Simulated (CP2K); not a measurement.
**CF (SMILES [C]F) at AM1**

What is the vertical ionisation energy of CF at AM1? 

Program for the calculation: CP2K 2026.2.

6 further runs of the same task are left out: 3 that didn't finish, 3 set aside as unsound or not needed.

### 1 The molecule

The species is CF (2 atoms), meant as a doublet with charge 0. SMILES: `[C]F`. The shape is that of a PBE0-D4/def2-TZVP optimisation.

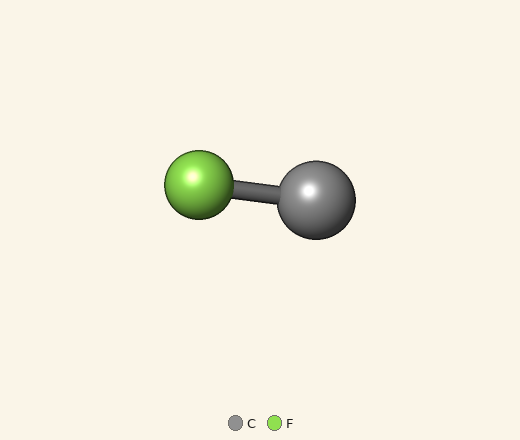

Viewed from a chosen angle; carbon grey, fluorine green.

### 2 A single-point energy at AM1

calc.inp

```
&GLOBAL
  PROJECT_NAME calc
  RUN_TYPE ENERGY
  PRINT_LEVEL MEDIUM
&END
&FORCE_EVAL
  METHOD QS
  &DFT
    CHARGE 0
    MULTIPLICITY 2
    LSD T
    &QS
      METHOD AM1
      EPS_DEFAULT 1.0E-10
      &SE
        &COULOMB
          CUTOFF [angstrom] 50
          RC_RANGE [angstrom] 0
        &END
        &EXCHANGE
          CUTOFF [angstrom] 50
          RC_RANGE [angstrom] 0
        &END
      &END
    &END
    # cluster boundary conditions
    &POISSON
      PERIODIC NONE
      POISSON_SOLVER ANALYTIC
    &END
    &SCF
      SCF_GUESS ATOMIC
      EPS_SCF 1.0E-07
      MAX_SCF 80
      ADDED_MOS 2
      &DIAGONALIZATION
        ALGORITHM STANDARD
      &END
      &MIXING
        METHOD DIRECT_P_MIXING
        ALPHA 0.4
      &END
    &END
    # extra output
    &PRINT
      &MOMENTS
        PERIODIC F
        REFERENCE COM
        MAX_MOMENT 1
      &END
      &MO ON
        ENERGIES T
        OCCUPATION_NUMBERS T
        NDIGITS 6
        &EACH
          QS_SCF 0
        &END
        ADD_LAST NUMERIC
      &END
      &HIRSHFELD OFF
      &END
    &END
  &END
  &SUBSYS
    # box in angstrom
    &CELL
      ABC [angstrom] 12 12 13.3
      PERIODIC NONE
    &END
    &COORD
      C      0.000000     0.000000     0.003080
      F      0.000000     0.000000     1.271320
    &END
    &TOPOLOGY
      &CENTER_COORDINATES
      &END
    &END
  &END
&END
```

On the command line:

```sh
$ OMP_NUM_THREADS=1 cp2k.psmp calc.inp > calc.out
```

The program printed:

```text
CP2K| version string:                                       CP2K version 2026.2
 CP2K| Input file name                                                  calc.inp

 GLOBAL| Basis set file name                                           BASIS_SET
 GLOBAL| Potential file name                                           POTENTIAL
 GLOBAL| Coordinate file name                                      __STD_INPUT__
 GLOBAL| Method name                                                        CP2K
 GLOBAL| Project name                                                       calc
 GLOBAL| Run type                                                         ENERGY
 GLOBAL| FFT library                                                       FFTW3
 GLOBAL| Diagonalization library                                       ScaLAPACK
 GLOBAL| Global print level                                               MEDIUM
 GLOBAL| Total number of message passing processes                             1
 GLOBAL| Number of threads for this process                                    1
 GLOBAL| CPU model name                                                  UNKNOWN

 CELL| Volume [angstrom^3]:                                          1915.200000
 CELL| Vector a [angstrom]:      12.000     0.000     0.000   |a| =    12.000000
 CELL| Vector b [angstrom]:       0.000    12.000     0.000   |b| =    12.000000
 CELL| Vector c [angstrom]:       0.000     0.000    13.300   |c| =    13.300000
 CELL| Angle (b,c), alpha [degree]:                                    90.000000
 CELL| Angle (a,c), beta  [degree]:                                    90.000000
 CELL| Angle (a,b), gamma [degree]:                                    90.000000
 CELL| Numerically orthorhombic:                                             YES
 CELL| Periodicity                                                          NONE

 GENERATE|  Preliminary Number of Bonds generated:                             0
 GENERATE|  Achieved consistency in connectivity generation.

                                   2008 - 2015

 SEMIEMPIRICAL|                             Coulomb Integral cutoff/taper values
 SEMIEMPIRICAL| Cutoff [a.u.]                                             94.486
 SEMIEMPIRICAL| Taper  [a.u.]                                             94.486
 SEMIEMPIRICAL| Range  [a.u.]                                              0.000

 SEMIEMPIRICAL|                            Exchange Integral cutoff/taper values
 SEMIEMPIRICAL| Cutoff [a.u.]                                             94.486
 SEMIEMPIRICAL| Taper  [a.u.]                                             94.486
 SEMIEMPIRICAL| Range  [a.u.]                                              0.000

 ATOMIC KIND INFORMATION

  1. Atomic kind: C                                     Number of atoms:       1

     Orbital Basis Set                                             Carbon_STO-6G

       Number of orbital shell sets:                                           2
       Number of orbital shells:                                               2
       Number of primitive Cartesian functions:                               12
       Number of Cartesian basis functions:                                    4
       Number of spherical basis functions:                                    4
       Norm type:                                                              2

     AE Potential information for                                         Carbon
       Gaussian exponent of the core charge distribution:               3.373250
       Electronic configuration (s p d ...):                       2   2   0   0

  2. Atomic kind: F                                     Number of atoms:       1

     Orbital Basis Set                                           Fluorine_STO-6G

       Number of orbital shell sets:                                           2
       Number of orbital shells:                                               2
       Number of primitive Cartesian functions:                               12
       Number of Cartesian basis functions:                                    4
       Number of spherical basis functions:                                    4
       Norm type:                                                              2

     AE Potential information for                                       Fluorine
       Gaussian exponent of the core charge distribution:               3.858025
       Electronic configuration (s p d ...):                       2   5   0   0

 MOLECULE KIND INFORMATION

 All atoms are their own molecule, skipping detailed information

 TOTAL NUMBERS AND MAXIMUM NUMBERS

  Total number of            - Atomic kinds:                                   2
                             - Atoms:                                          2
                             - Shell sets:                                     4
                             - Shells:                                         4
                             - Primitive Cartesian functions:                 24
                             - Cartesian basis functions:                      8
                             - Spherical basis functions:                      8

  Maximum angular momentum of the orbital basis functions:                     1

 MODULE QUICKSTEP: ATOMIC COORDINATES IN ANGSTROM

   Atom Kind Element         X             Y             Z       Z(eff)     Mass
      1    1 C     6      6.000000      6.000000      6.015880   4.0000  12.0107
      2    2 F     9      6.000000      6.000000      7.284120   7.0000  18.9984

 SCF PARAMETERS         Density guess:                                    ATOMIC
                        --------------------------------------------------------
                        max_scf:                                              80
                        max_scf_history:                                       0
                        max_diis:                                              4
                        --------------------------------------------------------
                        eps_scf:                                        1.00E-07
                        eps_scf_history:                                0.00E+00
                        eps_diis:                                       1.00E-01
                        eps_eigval:                                     1.00E-05
                        --------------------------------------------------------
                        level_shift [a.u.]:                             0.000000
                        added MOs                                         2    2
                        --------------------------------------------------------
                        Mixing method:                           DIRECT_P_MIXING
                        --------------------------------------------------------
                        No outer SCF

 PW_GRID| Information for grid number                                          1
 PW_GRID| Cutoff [a.u.]                                                      1.0
 PW_GRID| spherical cutoff:                                                   NO
 PW_GRID|   Bounds   1             -6       5                Points:          12
 PW_GRID|   Bounds   2             -6       5                Points:          12
 PW_GRID|   Bounds   3             -6       5                Points:          12
 PW_GRID| Volume element (a.u.^3)   7.479         Volume (a.u.^3)     12924.4104
 PW_GRID| Grid span                                                    FULLSPACE

 POISSON| Solver                                                        ANALYTIC
 POISSON| Periodicity                                                       NONE

 Extrapolation method: initial_guess

 Spin 1

 Number of electrons:                                                          6
 Number of occupied orbitals:                                                  6
 Number of molecular orbitals:                                                 8

 Spin 2

 Number of electrons:                                                          5
 Number of occupied orbitals:                                                  5
 Number of molecular orbitals:                                                 7

 Number of orbital functions:                                                  8
 Number of independent orbital functions:                                      8

 SCF WAVEFUNCTION OPTIMIZATION

  Step     Update method      Time    Convergence         Total energy    Change
  ------------------------------------------------------------------------------
     1 P_Mix/Diag. 0.40E+00    0.0     0.50000000       -20.4783111566 -2.05E+01
     2 P_Mix/Diag. 0.40E+00    0.0     0.30000000       -21.1265327279 -6.48E-01
     3 P_Mix/Diag. 0.40E+00    0.0     0.18000000       -21.5917614525 -4.65E-01
     4 P_Mix/Diag. 0.40E+00    0.0     0.10800000       -21.8998391759 -3.08E-01
     5 P_Mix/Diag. 0.40E+00    0.0     0.06480000       -22.0956260314 -1.96E-01
     6 DIIS/Diag.  0.48E-02    0.0     0.04761950       -22.2172446548 -1.22E-01
     7 DIIS/Diag.  0.51E-03    0.0     0.00199794       -22.4061959665 -1.89E-01
     8 DIIS/Diag.  0.14E-02    0.0     0.00157970       -22.4061878724  8.09E-06
     9 DIIS/Diag.  0.22E-02    0.0     0.00429687       -22.4061731807  1.47E-05
    10 DIIS/Diag.  0.99E-03    0.0     0.00134266       -22.4061944034 -2.12E-05
    11 DIIS/Diag.  0.48E-04    0.0     0.00007439       -22.4061978303 -3.43E-06
    12 DIIS/Diag.  0.29E-04    0.0     0.00007505       -22.4061978513 -2.10E-08
    13 DIIS/Diag.  0.95E-05    0.0     0.00003395       -22.4061978608 -9.42E-09
    14 DIIS/Diag.  0.17E-05    0.0     0.00000348       -22.4061978615 -7.60E-10
    15 DIIS/Diag.  0.51E-06    0.0     0.00000109       -22.4061978616 -2.44E-11
    16 DIIS/Diag.  0.24E-06    0.0     0.00000023       -22.4061978616 -2.60E-12
    17 DIIS/Diag.  0.17E-06    0.0     0.00000012       -22.4061978616 -2.77E-13
    18 DIIS/Diag.  0.13E-06    0.0     0.00000020       -22.4061978616 -8.53E-14
    19 DIIS/Diag.  0.14E-06    0.0     0.00000019       -22.4061978616  9.24E-14
    20 DIIS/Diag.  0.95E-07    0.0     0.00000007       -22.4061978616 -1.49E-13

  *** SCF run converged in    20 steps ***

  Core-core repulsion energy [eV]:                            260.58224456919891
  Core Hamiltonian energy [eV]:                             -1003.83148004957775
  Two-electron integral energy [eV]:                          267.09116940727483
  Electronic energy [eV]:                                    -870.28589534594028

  Total energy [eV]:                                         -609.70365077674137

  Atomic reference energy [eV]:                               611.33601605051945
  Heat of formation [kcal/mol]:                                37.64324045755788

 MO| ALPHA EIGENVALUES AND OCCUPATION NUMBERS
 MO|
 MO|  Index      Eigenvalue [a.u.]        Eigenvalue [eV]             Occupation
 MO|      1              -1.938963             -52.761880               1.000000
 MO|      2              -0.891190             -24.250513               1.000000
 MO|      3              -0.665284             -18.103308               1.000000
 MO|      4              -0.639355             -17.397738               1.000000
 MO|      5              -0.526924             -14.338318               1.000000
 MO|      6              -0.339973              -9.251124               1.000000
 MO|      7              -0.006791              -0.184782               0.000000
 MO|      8               0.158677               4.317826               0.000000
 MO| Sum:                                                               6.000000
 MO| E(Fermi):           -0.339973 a.u.         -9.251124 eV
 MO| Band gap:            0.333182 a.u.          9.066342 eV

 MO| BETA EIGENVALUES AND OCCUPATION NUMBERS
 MO|
 MO|  Index      Eigenvalue [a.u.]        Eigenvalue [eV]             Occupation
 MO|      1              -1.923085             -52.329795               1.000000
 MO|      2              -0.851447             -23.169043               1.000000
 MO|      3              -0.637811             -17.355724               1.000000
 MO|      4              -0.627485             -17.074724               1.000000
 MO|      5              -0.488722             -13.298815               1.000000
 MO|      6               0.013796               0.375402               0.000000
 MO|      7               0.050838               1.383385               0.000000
 MO| Sum:                                                               5.000000
 MO| E(Fermi):           -0.488722 a.u.        -13.298815 eV
 MO| Band gap:            0.502518 a.u.         13.674217 eV

 POPULATION ANALYSIS

 # Atom  Element  Kind  Atomic population (alpha,beta)   Net charge  Spin moment
      1     C        1           2.437443     1.516712     0.045845     0.920731
      2     F        2           3.562557     3.483288    -0.045845     0.079269
 # Total charge and spin         6.000000     5.000000     0.000000

 SE_DIPOLE| Dipole type                                             non-periodic
 SE_DIPOLE| Moment [a.u.]          -0.00000000      -0.00000000      -0.31101163
 SE_DIPOLE| Moment [Debye]         -0.00000000      -0.00000000      -0.79051264
 SE_DIPOLE| Derivative [a.u.]       0.00000000       0.00000000       0.00000000

 ENERGY| Total FORCE_EVAL ( QS ) energy [hartree]            -22.406197861555640

 MEMORY| Estimated peak process memory [MiB]                                 138

 -------------------------------------------------------------------------------
 ----                             MULTIGRID INFO                            ----
 -------------------------------------------------------------------------------
 total grid count     :           600              cutoff [a.u.]            1.00

 -------------------------------------------------------------------------------
 -                                                                             -
 -                                T I M I N G                                  -
 -                                                                             -
 -------------------------------------------------------------------------------
 SUBROUTINE                       CALLS  ASD         SELF TIME        TOTAL TIME
                                MAXIMUM       AVERAGE  MAXIMUM  AVERAGE  MAXIMUM
 CP2K                                 1  1.0    0.002    0.002    0.036    0.036
 qs_energies                          1  2.0    0.000    0.000    0.031    0.031
 scf_env_do_scf                       1  3.0    0.000    0.000    0.030    0.030
 scf_env_do_scf_inner_loop           20  4.0    0.001    0.001    0.030    0.030
 qs_scf_new_mos                      20  5.0    0.000    0.000    0.022    0.022
 calculate_dm_sparse                 40  6.0    0.000    0.000    0.015    0.015
 cp_dbcsr_plus_fm_fm_t               40  7.0    0.000    0.000    0.015    0.015
 dbcsr_multiply_generic              40  8.0    0.001    0.001    0.011    0.011
 make_m2s                            80  9.0    0.000    0.000    0.006    0.006
 qs_ks_update_qs_env                 20  5.0    0.000    0.000    0.006    0.006
 rebuild_ks_matrix                   20  6.0    0.000    0.000    0.005    0.005
 build_se_fock_matrix                20  7.0    0.000    0.000    0.005    0.005
 build_fock_matrix_coulomb           20  8.0    0.000    0.000    0.005    0.005
 dbcsr_finalize                     699 10.2    0.001    0.001    0.004    0.004
 copy_fm_to_dbcsr                    80  8.0    0.000    0.000    0.003    0.003
 -------------------------------------------------------------------------------

 -------------------------------------------------------------------------------
```

Wall time 0.24 s (1 thread of Arm Neoverse V2, shared host).

(Continued in part 2 of 2.)
